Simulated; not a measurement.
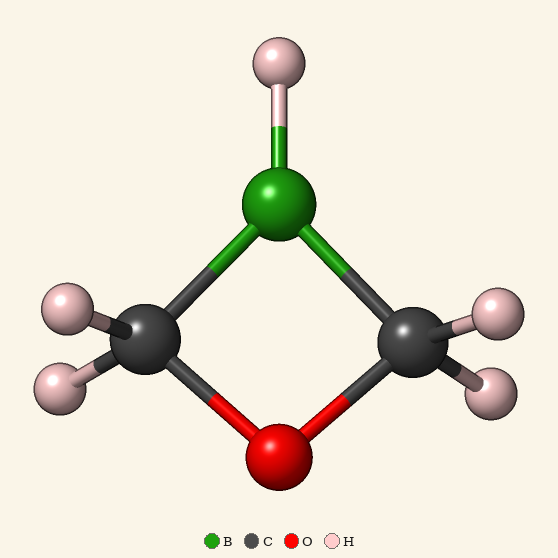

Source: calculation with the program.

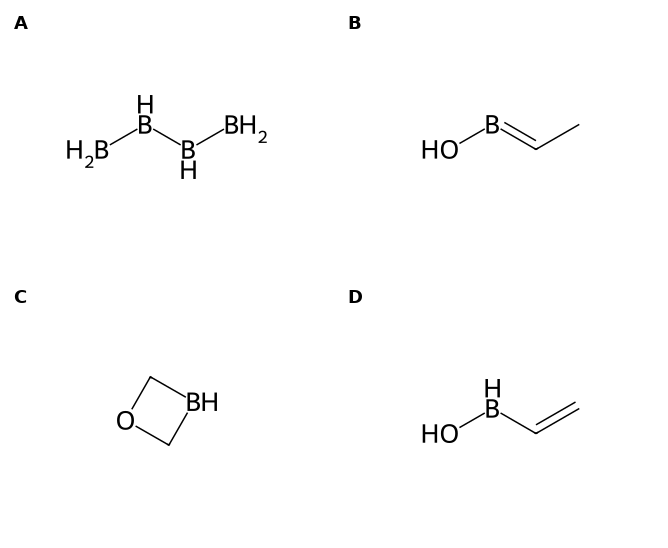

### The first picture shows one of the molecules drawn in the second. Which?

C, `B1COC1`.

Run times: 4 timed runs behind this (inputs of 9 to 10 atoms) took 19 to 30 s of wall time each, on 2 threads of various Arm Neoverse and Intel Xeon processors. The hosts were shared, so the times are rough. The program was a development build.
